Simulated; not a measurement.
# RbHPd (built on the sites of a database entry of LiHPd), mode at q = (0, -0.5, -0.5) of 614.2i cm⁻¹, pattern of space group no. 67: energy from the parent against largest atomic shift, fitted and tested on a withheld row

System: RbHPd (built on the sites of a database entry of LiHPd), mode at q = (0, -0.5, -0.5) of 614.2i cm⁻¹, pattern of space group no. 67, 2 Rb, 2 H and 2 Pd in the cell. Cell as run: a = 2.969, b = 5.938, c = 6.196 Å, angles 61.4, 90.0, 90.0°, 6 atoms. From the study “RbHPd (built on the sites of a database entry of LiHPd): a soft mode frozen in”.

Method: DFT PBEsol, scalar-relativistic, plane waves, PAW. Settings shared by all rows: cutoff 420 eV. Each path keeps the symmetry of its pattern, so a lower phase may lie along a pattern not tried. A phonon run warned that its eigensolver left some bands unconverged in a pass. The starting cell was built on a prototype and not taken from a measurement, so the phase need not exist.

The table, with one value held back:

| largest atomic shift (Å) | energy from the parent (meV/atom) |
| --- | --- |
| 0 | 0.00 |
| 0.04 | -0.39 |
| 0.08 | -1.54 |
| 0.14 | -4.57 |
| 0.22 | ? |
| 0.32 | -18.53 |
| 0.45 | -26.85 |
| 0.6 | -24.03 |

**Question.** Choose a law, fit it, and give the withheld energy from the parent (largest atomic shift = 0.22 Å).

**Law.** Measured from the parent, where it is zero, the energy is expanded in even powers of the amplitude, as for a mode whose two signs are alike. In symbols, E = c2 u² + c4 u⁴ + c6 u⁶, with energy from the parent in meV/atom.

**Fit.** Least squares on 6 rows gives c2 = -237.819, c4 = 578.22 and c6 = -286.253.

| largest atomic shift (Å) | computed | fit | computed − fit |
| --- | --- | --- | --- |
| 0.04 | -0.39 | -0.379 | -0.011 |
| 0.08 | -1.54 | -1.498 | -0.042 |
| 0.14 | -4.57 | -4.441 | -0.129 |
| 0.32 | -18.53 | -18.597 | 0.067 |
| 0.45 | -26.85 | -26.825 | -0.025 |
| 0.6 | -24.03 | -24.033 | 0.003 |

The quadratic term is negative, so the parent is unstable along this mode; the fit's minimum lies at u = 0.503 Å, 27.8 meV/atom down.

**Prediction.** At largest atomic shift = 0.22 Å the law predicts -10.188 meV/atom. The computed value is -10.40 meV/atom, 0.212 below the prediction (2.1 % of it). The row lies between fitted rows, so this is an interpolation. The miss is 3.4 times the rms residual of the fit, 0.063.

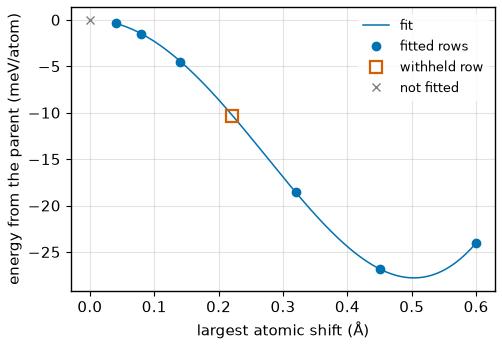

The rows, the fitted law and the withheld row.

Wall times in the study that this comes from, which may hold more runs than are used here (PBEsol, RbHPd, cutoff 420 eV), all on 8 threads of Intel Xeon Platinum 8259CL at 2.50GHz (Skylake/Cascade Lake), shared host:

| run | atoms | k-mesh | q-mesh | runs | wall time |
| --- | --- | --- | --- | --- | --- |
| SCF | 3 | 6×6×4 | – | 1 | 0.65 s |
| cell relaxation | 3 | 12×12×8 | – | 1 | 12 s |
| cell relaxation | 3 | 14×14×8 | – | 1 | 3.7 s |
| cell relaxation | 3 | 16×16×8 | – | 1 | 5.5 s |
| DFPT phonons | 3 | 16×16×8 | – | 1 | 26 s |
| DFPT phonons | 3 | 16×16×8 | 4×4×2 | 1 | 7.3 min |
| SCF | 6 | 12×8×6 | – | 8 | 2.6 to 4.5 s each |
| cell relaxation | 6 | 12×8×6 | – | 1 | 2.3 min |
| cell relaxation | 6 | 4×6×6 | – | 1 | 10 s |
| DFPT phonons | 6 | 4×6×6 | – | 1 | 1.9 min |
| SCF | 6 | 12×8×8 | – | 9 | 3.2 to 4.7 s each |

[Hosts, paths, dates, database ids (printed as entryN), source tags and the programs' standing remarks are cut or masked in the printed files.]
